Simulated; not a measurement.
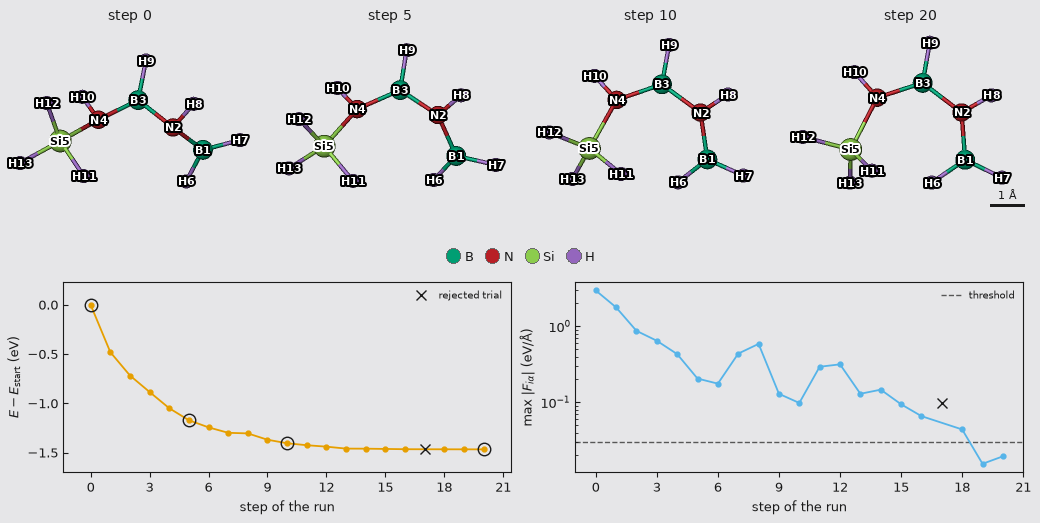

Frames of a relaxation of B2SiN2H8 (coarse preliminary run), marked on the history of the run. A ball-and-stick model, seen face on.

The start comes from a force field.

Computed with RKS PBE-D4/def2-SVP.

The input:
```yaml
crystal:
  periodic: [false, false, false]
  atoms:
    - {symbol: B, position_ang: [-0.828600, -0.913800, 1.985600]}
    - {symbol: N, position_ang: [0.286500, -0.055900, 1.431100]}
    - {symbol: B, position_ang: [0.630900, -0.625700, 0.054400]}
    - {symbol: N, position_ang: [-0.153700, -0.370400, -1.148600]}
    - {symbol: Si, position_ang: [-0.064800, 1.336000, -1.623500]}
    - {symbol: H, position_ang: [-1.942300, -0.776900, 1.464400]}
    - {symbol: H, position_ang: [-0.688300, -1.617500, 2.876700]}
    - {symbol: H, position_ang: [1.138900, -0.220000, 2.058900]}
    - {symbol: H, position_ang: [1.592700, -1.342900, 0.017200]}
    - {symbol: H, position_ang: [0.168400, -0.936900, -1.912500]}
    - {symbol: H, position_ang: [-0.568900, 2.197600, -0.492600]}
    - {symbol: H, position_ang: [1.362800, 1.665100, -1.866500]}
    - {symbol: H, position_ang: [-0.913300, 1.626300, -2.829700]}
basis:
  gaussian: {orbitals: def2-SVP}
hamiltonian: {xc: pbe, dispersion: d4}
relax: {f_tol: 0.03, max_steps: 200}
```

Command:
```bash
dft run in.yaml --threads 4 --pin off --events-out ev --progress --plain --max-ram 10444MiB
```

> Describe the path.

After 19 accepted moves (20 points after the start) the energy has fallen by 1.466 eV. The largest force component goes from 3 to 0.019 eV/Å. The line search rejected the trial step at point 17 of the run, counted from 0. H13 moves most after the best rigid fit: 1.71 Å. Largest moves by element: H 1.71 Å, N 0.93 Å, B 0.65 Å, Si 0.42 Å. Some distances before and after: B1–N2 1.512 → 1.412 Å, B1–H7 1.144 → 1.218 Å, N2–B3 1.529 → 1.457 Å, N2–H8 1.071 → 1.025 Å. Bond angles that change, for instance: B1–N2–B3 106.5° → 130.9°, B3–N4–Si5 111.2° → 134.4°, B1–N2–H8 106.6° → 115.6°. From step 0 to 5: H7 moves most (0.95 Å), energy −1.171 eV. From step 5 to 10: H13 moves most (0.82 Å), energy −0.233 eV. From step 10 to 20: H atoms move most (0.55 Å), energy −0.062 eV.

The run behind this (13 atoms in its input) needed 24 s of wall time on 4 threads of Arm Neoverse V2. The host was shared, and the program was a development build.
